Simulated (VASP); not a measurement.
# A VASP study of Li2Pt (LDA): structure first, properties next, part 2 of 4

Aim: relax Li2Pt, then compute properties on the relaxed cell. The start is a cell from a database of measured crystal structures.

VASP 6.6.1; LDA; plane waves and PAW (Li_sv, Pt).

So far. Step 2 (Full relaxation (LDA)): It ends with forces that vanish by symmetry and a pressure of -0.02 GPa. The volume lies -7.0 % from that of the database's start, which holds the thermal and zero-point expansion of its experiment. LDA is known to overbind. Step 3 (Second relaxation): It ends with forces that vanish by symmetry and a pressure of 0.00 GPa. The volume moved by under 0.01 %: the run met its threshold at the first step.

## (4) Density, ELF and potential (LDA)

The relaxed cell gets a fresh self-consistent run, on a basis set for its own volume, to fix the density and to check the remaining stress.

The input, INCAR:

```
SYSTEM = Li2Pt
PREC = Accurate
ENCUT = 650
EDIFF = 1E-06
NELM = 100
ISMEAR = 1
SIGMA = 0.2
LREAL = .FALSE.
ALGO = Normal
GGA = CA
NBANDS = 14
LASPH = .TRUE.
LORBIT = 11
LWAVE = .FALSE.
LCHARG = .TRUE.
ISIF = 2
LELF = .TRUE.
LVHAR = .TRUE.
```

The input, POSCAR:

```
Li2Pt
1.0
    4.0457325160      0.0000000000      0.0000000000
   -2.0228662580      3.5037071357      0.0000000000
    0.0000000000      0.0000000000      2.6491472347
Li Pt
2 1
Direct
    0.3333333333      0.6666666667      0.5000000000
    0.6666666667      0.3333333333      0.5000000000
    0.0000000000      0.0000000000      0.0000000000
```

The input, KPOINTS:

```
Automatic mesh
0
Gamma
6 6 8
0 0 0
```

Potentials, in the order of the species: Li_sv and Pt (LDA family, release 64).

Run with:

```bash
mpirun -np 2 vasp_std
```

The log of the run:

```text
[banner, memory and clock lines left out]
running    2 mpi-ranks, on    1 nodes
 distrk:  each k-point on    2 cores,    1 groups
 distr:  one band on    1 cores,    2 groups

 POSCAR found type information on POSCAR LiPt
 POSCAR found :  2 types and       3 ions
 LDA part: xc-table for (Slater(with rela. corr.)+CA(PZ))
 , standard interpolation
 POSCAR, INCAR and KPOINTS ok, starting setup
 FFT: planning ... GRIDC
 FFT: planning ... GRID_SOFT
 FFT: planning ... GRID
 WAVECAR not read
 entering main loop
       N       E                     dE             d eps       ncg     rms          rms(c)
DAV:   1     0.810235581640E+02    0.81024E+02   -0.83371E+03   988   0.137E+03
DAV:   2    -0.617187175192E+01   -0.87195E+02   -0.79306E+02  1162   0.276E+02
[... 2 cycles as in an earlier step ...]
DAV:   5    -0.140110991323E+02   -0.29551E-02   -0.29551E-02  1396   0.994E-01    0.799E+00
[... 1 cycle as in an earlier step ...]
DAV:   7    -0.132434933778E+02    0.18782E+00   -0.32024E-01  1034   0.537E+00    0.103E+00
DAV:   8    -0.132224869713E+02    0.21006E-01   -0.29387E-02  1280   0.118E+00    0.454E-01
[... 1 cycle as in an earlier step ...]
DAV:  10    -0.132195775140E+02   -0.35131E-04   -0.19872E-04  1252   0.124E-01    0.220E-02
DAV:  11    -0.132195734376E+02    0.40764E-05   -0.21528E-05  1306   0.444E-02    0.293E-03
DAV:  12    -0.132195733396E+02    0.98048E-07   -0.45241E-07   756   0.701E-03
   1 F= -.13219573E+02 E0= -.13217792E+02  d E =-.534305E-02
```

Run time: 5.6 s. Hardware: 2 MPI ranks of Intel Xeon 6975P-C (Granite Rapids), shared host; peak memory 0.28 GiB.

OUTCAR, selected parts (step 4):

```text
The static configuration has the point symmetry D_6h.

 Found     35 irreducible k-points:

   NELECT =      16.0000    total number of electrons

 E-fermi :   5.5930

  Total        0.0045737      0.0045737     -0.0124335      0.0000000     -0.0000000      0.0000000
  in kB        0.1951390      0.1951390     -0.5304859      0.0000000     -0.0000000      0.0000000
  external PRESSURE =      -0.0467360 kB  Pullay stress =       0.0000000 kB

 POSITION                                       TOTAL-FORCE (eV/Angst)
 -----------------------------------------------------------------------------------
     -0.00000      2.33580      1.32457        -0.000000      0.000000      0.000000
      2.02287      1.16790      1.32457         0.000000     -0.000000     -0.000000
      0.00000      0.00000      0.00000         0.000000      0.000000      0.000000
 -----------------------------------------------------------------------------------
    total drift:                                0.000000      0.000000     -0.000000

  FREE ENERGIE OF THE ION-ELECTRON SYSTEM (eV)
  ---------------------------------------------------
  free  energy   TOTEN  =       -13.2195733396 eV

  energy  without entropy=      -13.2142302919  energy(sigma->0) =      -13.21779232

[... 16 parts as in an earlier step ...]
```

Numbers from this step:

| Item | Value |
| --- | --- |
| electronic steps | 12 |

Valence electrons inside each PAW sphere by angular momentum. Sphere charges, by row:

```
atom  s (e)  p (e)  d (e)  tot (e)
 Li1  2.041  0.094      0    2.136
 Li2  2.041  0.094      0    2.136
 Pt3  0.802  0.391  8.186    9.378
```

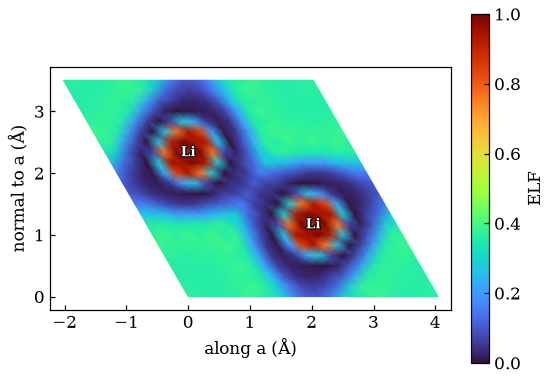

ELF in the ab plane at fractional z = 0.500, with atoms of Li within 0.2 Å of it. It is the smooth field of the valence electrons, not physical close to the nuclei.

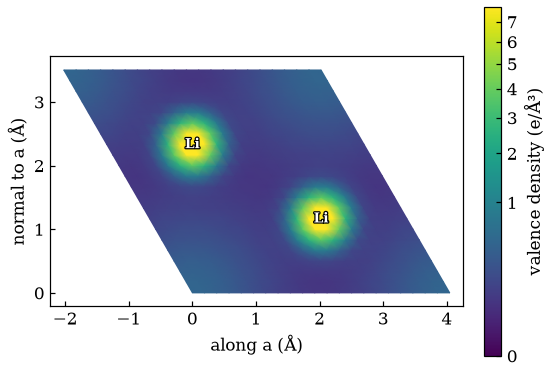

Valence density in the ab plane at fractional z = 0.500, with atoms of Li within 0.2 Å of it. It is the smooth field of the valence electrons, not physical close to the nuclei. The colour scale is stretched toward low values.

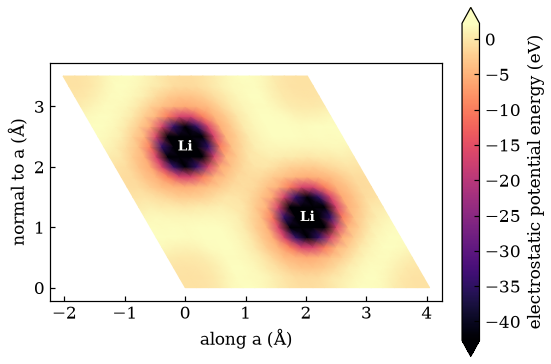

Electrostatic potential energy in the ab plane at fractional z = 0.500, with atoms of Li within 0.2 Å of it. With pseudopotentials it is smooth inside the atoms' cores, unlike the true potential.

In this run the pressure is 0.00 GPa, small enough to go on.

## (5) Band structure (LDA)

Levels along the symmetry lines show where the bands peak and cross; KPOINTS_OPT computes them in the converged potential.

The input, INCAR:

```
SYSTEM = Li2Pt
PREC = Accurate
ENCUT = 650
EDIFF = 1E-06
NELM = 100
ISMEAR = 1
SIGMA = 0.2
LREAL = .FALSE.
ALGO = Normal
GGA = CA
NBANDS = 21
LASPH = .TRUE.
LORBIT = 11
LWAVE = .FALSE.
LCHARG = .FALSE.
KPAR = 2
```

POSCAR is that of step 4.

KPOINTS is that of step 4.

The input, KPOINTS_OPT:

```
Line mode
16
Line-mode
Reciprocal
  0.00000000   0.00000000   0.00000000 GAMMA
  0.50000000   0.00000000   0.00000000 M

  0.50000000   0.00000000   0.00000000 M
  0.33333333   0.33333333   0.00000000 K

  0.33333333   0.33333333   0.00000000 K
  0.00000000   0.00000000   0.00000000 GAMMA

  0.00000000   0.00000000   0.00000000 GAMMA
  0.00000000   0.00000000   0.50000000 A

  0.00000000   0.00000000   0.50000000 A
  0.50000000   0.00000000   0.50000000 L

  0.50000000   0.00000000   0.50000000 L
  0.33333333   0.33333333   0.50000000 H

  0.33333333   0.33333333   0.50000000 H
  0.00000000   0.00000000   0.50000000 A

  0.50000000   0.00000000   0.50000000 L
  0.50000000   0.00000000   0.00000000 M

  0.33333333   0.33333333   0.00000000 K
  0.33333333   0.33333333   0.50000000 H
```

Run with:

```bash
mpirun -np 2 vasp_std
```

The log of the run:

```text
[... set-up lines as in an earlier step ...]
 entering main loop
       N       E                     dE             d eps       ncg     rms          rms(c)
DAV:   1     0.950189916176E+02    0.95019E+02   -0.76287E+03  1470   0.927E+02
DAV:   2    -0.621002361806E+01   -0.10123E+03   -0.91214E+02  1684   0.221E+02
DAV:   3    -0.137906783520E+02   -0.75807E+01   -0.73019E+01  2624   0.446E+01
DAV:   4    -0.140082468667E+02   -0.21757E+00   -0.21721E+00  1782   0.750E+00
DAV:   5    -0.140110868178E+02   -0.28400E-02   -0.28398E-02  1874   0.737E-01    0.799E+00
DAV:   6    -0.134349178293E+02    0.57617E+00   -0.14863E+00  1642   0.100E+01    0.244E+00
DAV:   7    -0.132431191653E+02    0.19180E+00   -0.16640E-01  1639   0.340E+00    0.102E+00
DAV:   8    -0.132223216796E+02    0.20797E-01   -0.12506E-02  2192   0.717E-01    0.430E-01
DAV:   9    -0.132195545879E+02    0.27671E-02   -0.49359E-03  1952   0.522E-01    0.967E-02
DAV:  10    -0.132195736273E+02   -0.19039E-04   -0.86056E-05  1992   0.629E-02    0.117E-02
DAV:  11    -0.132195734488E+02    0.17848E-06   -0.73622E-06  1953   0.174E-02
   1 F= -.13219573E+02 E0= -.13217792E+02  d E =-.534323E-02
 Start KPOINTS_OPT (optional k-point list driver)
k-point batch [1-35\144]
       N       E                     dE             ncg
DAV:   1    -0.340105945027E+03   -0.12705E+05     1470
DAV:   2    -0.401265362991E+04   -0.36725E+04     1681
DAV:   3    -0.428801665742E+04   -0.27536E+03     2697
DAV:   4    -0.429408560802E+04   -0.60690E+01     1804
DAV:   5    -0.429418492595E+04   -0.99318E-01     2052
DAV:   6    -0.429418628931E+04   -0.13634E-02     1830
DAV:   7    -0.429418632193E+04   -0.32613E-04     1987
DAV:   8    -0.429418632266E+04   -0.73683E-06     1393
[...]
k-point batch [141-144\144]
       N       E                     dE             ncg
DAV:   1     0.197908712049E+05   -0.33645E+04      168
DAV:   2     0.194066484137E+05   -0.38422E+03      188
DAV:   3     0.193767306344E+05   -0.29918E+02      321
DAV:   4     0.193764358711E+05   -0.29476E+00      220
DAV:   5     0.193764337931E+05   -0.20780E-02      198
DAV:   6     0.193764337569E+05   -0.36240E-04      230
DAV:   7     0.193764337560E+05   -0.84807E-06      203
```

It took 24 s on 2 MPI ranks; peak memory 0.38 GiB.

From OUTCAR (step 5):

```text
   k-points           NKPTS =     35   k-points in BZ     NKDIM =     35   number of bands    NBANDS=     21

   NELECT =      16.0000    total number of electrons

 E-fermi :   5.5930

 k-point     1 :       0.0000    0.0000    0.0000
  band No.  band energies     occupation
    ...
      4       1.1824      2.00000
      5       2.1939      2.00000
      6       2.1939      2.00000
      7       5.0177      2.00037
      8       5.0177      2.00037
      9       9.9281      0.00000
     10       9.9281      0.00000
     11      12.6026      0.00000
     12      12.6026      0.00000
     13      15.3966      0.00000
    ...

  Total        0.0071787      0.0071787     -0.0122596      0.0000000     -0.0000000      0.0000000
  in kB        0.3062866      0.3062866     -0.5230634      0.0000000     -0.0000000      0.0000000
  external PRESSURE =       0.0298366 kB  Pullay stress =       0.0000000 kB

 POSITION                                       TOTAL-FORCE (eV/Angst)
 -----------------------------------------------------------------------------------
     -0.00000      2.33580      1.32457        -0.000000     -0.000000      0.000000
      2.02287      1.16790      1.32457         0.000000      0.000000     -0.000000
      0.00000      0.00000      0.00000        -0.000000      0.000000      0.000000
 -----------------------------------------------------------------------------------
    total drift:                                0.000000      0.000000     -0.000000

  FREE ENERGIE OF THE ION-ELECTRON SYSTEM (eV)
  ---------------------------------------------------
  free  energy   TOTEN  =       -13.2195734488 eV

  energy  without entropy=      -13.2142302237  energy(sigma->0) =      -13.21779237

[... 8 parts as in an earlier step ...]

[... 8 further parts left out ...]
```

Spin-orbit coupling is off here; with elements this heavy it splits and shifts levels by tenths of an eV or more.

This step gave:

* electronic steps: 11
* bands: 21
* pressure: 0.002984 GPa

Electronic bands along the path, in eV, zero at the Fermi level; # counts the bands kept:

```
    point     #3     #4     #5     #6     #7     #8    #9    #10
        Γ  -3.40  -3.40  -0.58  -0.58   4.33   4.33  7.01   7.01
        M  -2.23  -2.14  -1.77  -0.75  -0.61   0.71  8.60  13.08
        K  -3.00  -2.94  -0.70  -0.70  -0.40  -0.40  9.04  12.03
        Γ  -3.40  -3.40  -0.58  -0.58   4.33   4.33  7.01   7.01
        A  -3.76  -2.19  -2.19   0.65   3.08   6.67  6.67   7.68
        L  -3.01  -1.61  -1.07   0.48   1.10   4.61  7.67   8.20
        H  -2.31  -2.31  -1.18   1.16   2.48   2.48  5.36   8.25
        A  -3.76  -2.19  -2.19   0.65   3.08   6.67  6.67   7.68
jump to L  -3.01  -1.61  -1.07   0.48   1.10   4.61  7.67   8.20
        M  -2.23  -2.14  -1.77  -0.75  -0.61   0.71  8.60  13.08
jump to K  -3.00  -2.94  -0.70  -0.70  -0.40  -0.40  9.04  12.03
        H  -2.31  -2.31  -1.18   1.16   2.48   2.48  5.36   8.25
```

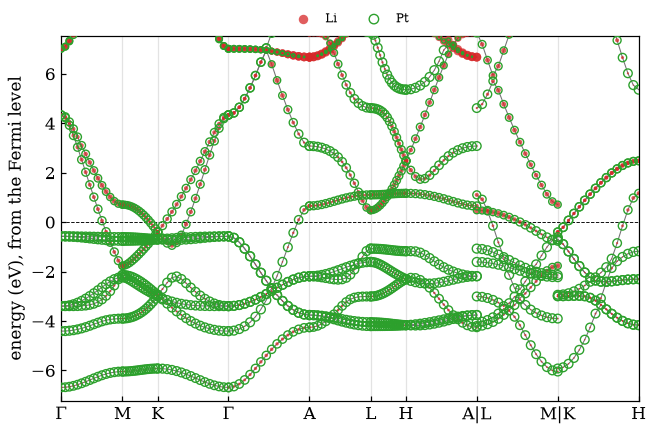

Electronic bands along the path; dots are coloured as in the legend, and their area grows with the weight.

There is no gap at this level.

## (6) Total and projected DOS (LDA)

A density of states needs more k-points than a total energy; ISMEAR = -5 takes tetrahedra, and LORBIT projects the states on the PAW spheres. The mesh is finer than in the run before.

Changes to INCAR since step 5:

```diff
@@ -5,3 +5,3 @@
 NELM = 100
-ISMEAR = 1
+ISMEAR = -5
 SIGMA = 0.2
@@ -16 +16,2 @@
 KPAR = 2
+NEDOS = 2001
```

POSCAR is that of step 5.

The input, KPOINTS:

```
Automatic mesh
0
Gamma
9 9 12
0 0 0
```

Run with:

```bash
mpirun -np 2 vasp_std
```

The log of the run:

```text
[... set-up lines as in an earlier step ...]
 entering main loop
       N       E                     dE             d eps       ncg     rms          rms(c)
DAV:   1     0.951450510516E+02    0.95145E+02   -0.75494E+03  3536   0.923E+02
DAV:   2    -0.577259572879E+01   -0.10092E+03   -0.90535E+02  4030   0.221E+02
DAV:   3    -0.137771482747E+02   -0.80046E+01   -0.77345E+01  6373   0.452E+01
DAV:   4    -0.139817639108E+02   -0.20462E+00   -0.20295E+00  4287   0.733E+00
DAV:   5    -0.139843937055E+02   -0.26298E-02   -0.26200E-02  4463   0.725E-01    0.796E+00
DAV:   6    -0.133610359519E+02    0.62336E+00   -0.17014E+00  3907   0.992E+00    0.231E+00
DAV:   7    -0.132009069207E+02    0.16013E+00   -0.16320E-01  3878   0.326E+00    0.101E+00
DAV:   8    -0.131849171341E+02    0.15990E-01   -0.93233E-03  5167   0.573E-01    0.385E-01
DAV:   9    -0.131842356677E+02    0.68147E-03   -0.33373E-03  4733   0.413E-01    0.870E-02
DAV:  10    -0.131838983810E+02    0.33729E-03   -0.87200E-05  4811   0.604E-02    0.149E-02
DAV:  11    -0.131839657883E+02   -0.67407E-04   -0.77349E-06  4434   0.196E-02    0.334E-03
DAV:  12    -0.131840098629E+02   -0.44075E-04   -0.26161E-07  2893   0.333E-03    0.568E-04
DAV:  13    -0.131840104640E+02   -0.60110E-06   -0.26688E-08  2389   0.985E-04
   1 F= -.13184010E+02 E0= -.13184010E+02  d E =0.000000E+00
 -----------------------------------------------------------------------------
|                                                                             |
|           W    W    AA    RRRRR   N    N  II  N    N   GGGG   !!!           |
|           W    W   A  A   R    R  NN   N  II  NN   N  G    G  !!!           |
|           W    W  A    A  R    R  N N  N  II  N N  N  G       !!!           |
|           W WW W  AAAAAA  RRRRR   N  N N  II  N  N N  G  GGG   !            |
|           WW  WW  A    A  R   R   N   NN  II  N   NN  G    G                |
|           W    W  A    A  R    R  N    N  II  N    N   GGGG   !!!           |
|                                                                             |
|     Tetrahedron method does not include variations of the Fermi             |
|     occupations, so forces and stress will be inaccurate. We suggest        |
|     using a different smearing scheme ISMEAR = 1 or 2 for metals in         |
|     relaxations.                                                            |
|                                                                             |
 -----------------------------------------------------------------------------
```

Elapsed: 17 s, on 2 MPI ranks; peak memory 0.41 GiB; 32 s of CPU time.

From OUTCAR (step 6):

```text
   k-points           NKPTS =     84   k-points in BZ     NKDIM =     84   number of bands    NBANDS=     21

   NELECT =      16.0000    total number of electrons

 E-fermi :   5.7179

 k-point     1 :       0.0000    0.0000    0.0000
  band No.  band energies     occupation
    ...
      4       1.1445      2.00000
      5       2.1939      2.00000
      6       2.1939      2.00000
      7       4.9895      2.00000
      8       4.9895      2.00000
      9       9.9184      0.00000
     10       9.9184      0.00000
     11      12.6069      0.00000
     12      12.6069      0.00000
     13      15.4128      0.00000
    ...

  Total        0.1455317      0.1455317     -0.2603337      0.0000000      0.0000000      0.0000000
  in kB        6.2092209      6.2092209    -11.1073368      0.0000000      0.0000000      0.0000000
  external PRESSURE =       0.4370350 kB  Pullay stress =       0.0000000 kB

 POSITION                                       TOTAL-FORCE (eV/Angst)
 -----------------------------------------------------------------------------------
     -0.00000      2.33580      1.32457         0.000000     -0.000000      0.000000
      2.02287      1.16790      1.32457        -0.000000      0.000000      0.000000
      0.00000      0.00000      0.00000        -0.000000      0.000000      0.000000
 -----------------------------------------------------------------------------------
    total drift:                                0.000000      0.000000     -0.000000

  FREE ENERGIE OF THE ION-ELECTRON SYSTEM (eV)
  ---------------------------------------------------
  free  energy   TOTEN  =       -13.1840104640 eV

  energy  without entropy=      -13.1840104640  energy(sigma->0) =      -13.18401046

[... 6 parts as in an earlier step ...]

[... 10 further parts left out ...]
```

With tetrahedra the forces and stress of a metal are not exact derivatives of the energy.

Numbers from this step:

```yaml
electronic_steps: 13
irreducible_k_points: 84
free_energy_toten: -13.18 eV
fermi_energy: 5.718 eV
pressure: 0.04370 GPa
dos_at_the_fermi_level: 0.7804 states/eV/cell
```

The density of states has structure finer than the step of the table below, so its rows give means over 1 eV, whole bins alone (the curve runs from -12.0 to 7.94 eV). Peaks (eV: height): total -4.1: 4.40, -3.4: 4.76, -3.1: 4.86, -2.4: 5.42; Pt d -3.4: 3.30, -3.1: 3.27, -2.4: 4.30, -2.1: 3.54; Pt p -3.1: 0.186, -1.8: 0.155, 0.7: 0.255, 6.5: 0.108; Pt s -6.1: 0.383, -4.1: 0.221, -3.2: 0.184, -2.4: 0.183; Li p -3.4: 0.0932, 1.5: 0.0941, 6.6: 0.284.

States under -12.0 eV and over 7.9 eV are left out. The density of states by energy, zero at the Fermi level; means over each step; values in states/eV/cell:

```
energy (eV)   total     Pt d    Pt p     Pt s     Li p     Li s
         -8       0        0       0        0        0        0
         -7  0.0487  0.00617  4.0e-4   0.0226   2.4e-4  0.00239
         -6   0.557    0.128  0.0120    0.234  0.00888   0.0142
         -5   0.414   0.0729  0.0209    0.146  0.00962   0.0128
         -4    2.77     1.92  0.0480    0.131   0.0424   0.0424
         -3    3.51     2.52  0.0853   0.0979   0.0644   0.0327
         -2    3.20     2.51  0.0891    0.121   0.0378  0.00968
         -1    1.19    0.886  0.0815   0.0304   0.0158   0.0103
          0   0.755    0.229   0.166   0.0173   0.0367   0.0244
          1   0.964    0.176   0.206   0.0156   0.0843   0.0202
          2   0.739    0.160   0.144   0.0103   0.0737  0.00960
          3   0.646    0.155   0.125  0.00697   0.0682  0.00742
          4   0.522    0.106   0.103  0.00661   0.0623  0.00508
          5   0.432   0.0963  0.0654   0.0224   0.0537  0.00407
          6   0.482   0.0860  0.0521   0.0559   0.0625  0.00834
          7   0.741    0.109  0.0559   0.0441    0.142   0.0176
```

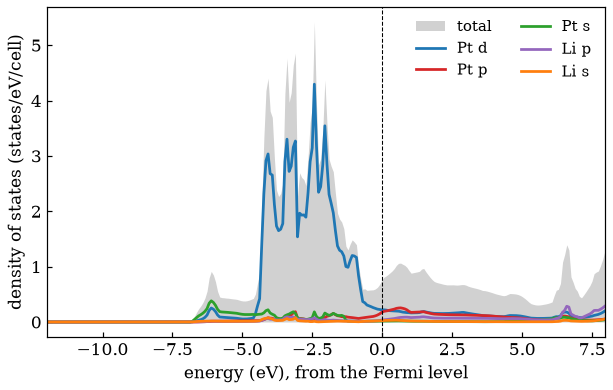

Density of states, plotted against energy.

The finer mesh and the other smearing move the Fermi level by +0.12 eV from the 6×6×8 run, one measure of the sampling error in the zero of the bands above. Of the states within 0.3 eV of the Fermi level, the largest shares in the PAW spheres are Pt d 29 % and Pt p 23 %. The rest lies in smaller channels or between the spheres.

(Continued in part 3 of 4.)

[Lines on the potential files, build, host, timing and source positions are cut from VASP's logs without a mark.]

[Logs are printed without paths, hosts, clocks, repeated set-up lines and the standing remarks that a program may print on its own settings, such as how far it seeks lower states.]

[Hosts, paths, dates, database ids (printed as entryN), source tags and the programs' standing remarks are cut or masked in the printed files.]

[A measured line is paired with the nearest computed mode of its activity, which favours agreement.]

[In band tables of VASP the shares of atoms and orbitals are scaled to a sum of 1 inside the atoms' spheres.]
